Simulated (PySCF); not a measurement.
**Geometry relaxation, with input and output: AlHCl2**

- system: AlHCl2 (16603-84-2), SMILES [Cl][AlH][Cl]
- method: PBE0-D3(BJ)/ma-def2-SVP geometry optimisation, gas phase (PySCF 2.14.0)

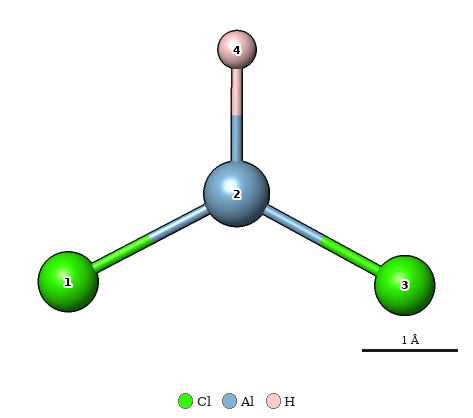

The input geometry (ball-and-stick view, seen on its broad side; atoms are numbered from 1 in the order of the input). Sticks mark near contacts.

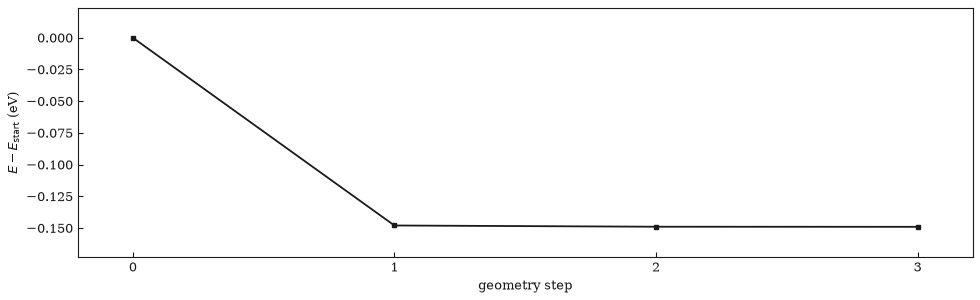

Progress of the relaxation, step by step (steps are counted from 0).

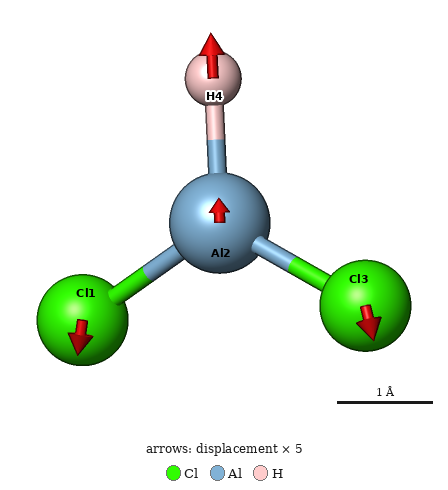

The starting structure with the displacements as red arrows, magnified 5 times (ball-and-stick view, seen at a tilt). The two geometries are laid on each other by the best rigid fit. H4 moves most after the best rigid fit: 0.098 Å. By element the largest moves are H 0.098 Å, Cl 0.078 Å, Al 0.054 Å. Distances before and after: Al2–Cl3 2.023 → 2.102 Å, Al2–H4 1.522 → 1.565 Å. Among the angles that change: Cl1–Al2–Cl3 124.1° → 118.3°, Cl1–Al2–H4 118.0° → 120.9°. The energy falls by 0.149 eV in 3 geometry steps. The largest force component goes from 1.3 to 0.0071 eV/Å. (Atoms are counted from 1 in the order of the input.)

The input and output of the run follow.

### The input
```
{"job": {"xc": "PBE0", "basis": "ma-def2-SVP", "d3": "d3bj", "grid": 1, "kind": "geom"}, "charge": 0, "multiplicity": 1}
Cl    -1.775118    -0.867280    -0.007609
Al     0.003857     0.096108    -0.012244
Cl     1.798826    -0.836801     0.000795
H     -0.007098     1.617519    -0.026650
```

The first line tells a small driver script what to run in PySCF; the rest is the geometry in Å.

Launch command:
```bash
OMP_NUM_THREADS=1 python <driver script> task.json out
```

### The program's output
```
step   0  E = -1162.78612332  max force = 0.026024
step   1  E = -1162.79156064  max force = 0.002217
step   2  E = -1162.79159658  max force = 0.000403
step   3  E = -1162.79159946  max force = 0.000139
optimisation converged
```

### Trajectory as extended XYZ (Å, eV, eV/Å), 4 frames, from step=0 to step=3
```
4
Properties=species:S:1:pos:R:3:forces:R:3 step=0 energy=-31641.02206
Cl   -1.7751   -0.8673   -0.0076   -1.3223  -0.8955   0.0057
Al    0.0039    0.0961   -0.0122   -0.0078   1.0081  -0.0107
Cl    1.7988   -0.8368    0.0008    1.3382  -0.8713   0.0129
H    -0.0071    1.6175   -0.0267   -0.0082   0.7587  -0.0079
4
Properties=species:S:1:pos:R:3:forces:R:3 step=1 energy=-31641.17002
Cl   -1.7934   -0.9460   -0.0058    0.0598   0.0366   0.0005
Al    0.0040    0.1524   -0.0122   -0.0019   0.0416  -0.0030
Cl    1.8214   -0.9118    0.0040   -0.0572   0.0359   0.0034
H    -0.0097    1.7255   -0.0286   -0.0006  -0.1140  -0.0009
4
Properties=species:S:1:pos:R:3:forces:R:3 step=2 energy=-31641.17100
Cl   -1.7899   -0.9445   -0.0053    0.0128   0.0068   0.0005
Al    0.0039    0.1535   -0.0127   -0.0007  -0.0207  -0.0029
Cl    1.8196   -0.9076    0.0085   -0.0114   0.0090   0.0051
H    -0.0114    1.7184   -0.0332   -0.0007   0.0049  -0.0027
4
Properties=species:S:1:pos:R:3:forces:R:3 step=3 energy=-31641.17107
Cl   -1.7885   -0.9458   -0.0051   -0.0009  -0.0028   0.0003
Al    0.0038    0.1529   -0.0133   -0.0006  -0.0028  -0.0040
Cl    1.8200   -0.9051    0.0156    0.0019   0.0004   0.0071
H    -0.0132    1.7177   -0.0400   -0.0005   0.0052  -0.0034
```

### Results in brief

| quantity | value |
| --- | --- |
| outcome | converged |
| total energy | −1162.791599 hartree |
| dipole moment | 1.37 D |
| point group | C2v |
| hardware | 1 CPU thread, shared host |
| wall time | 5.8 s |
| peak memory | 0.3 GiB |

Hardware: one thread of Intel Xeon Platinum 8259CL. The machine was shared with other jobs.
